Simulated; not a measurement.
```xyz
8

O     0.6176   -1.0099    1.7859
C     0.6657   -0.3547    0.7856
S     2.2102    0.3883    0.2741
Ge   -0.9811   -0.0599   -0.3254
H     1.7308    0.9602   -0.8411
H    -1.9461    0.7845    0.5142
H    -0.6232    0.6721   -1.6290
H    -1.5818   -1.4377   -0.6203
```

Geometry: PBE0-D4/def2-TZVP.

Level of theory: RKS PBE0-D4/def2-TZVPP.

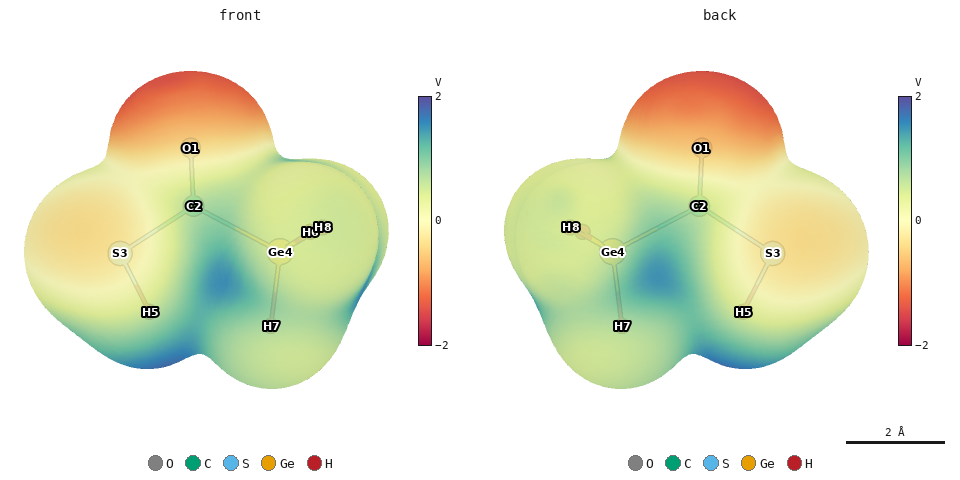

CH₄GeOS (SMILES O=[C](S)[GeH3]). The electrostatic potential painted on the density surface at 0.002 e/bohr³, seen from the front and from behind; red is negative and blue positive.

Describe the electrostatic potential map.

The most negative region (about −1.4 V) lies over O1, the most positive (about +1.7 V) over H5. O1 is a likely acceptor of a hydrogen bond.

Timing: the PBE0-D4/def2-TZVPP single point behind this (8 atoms in its input) needed 2 s of wall time on 4 threads of Arm Neoverse V2. The host was shared, and the program was a development build.
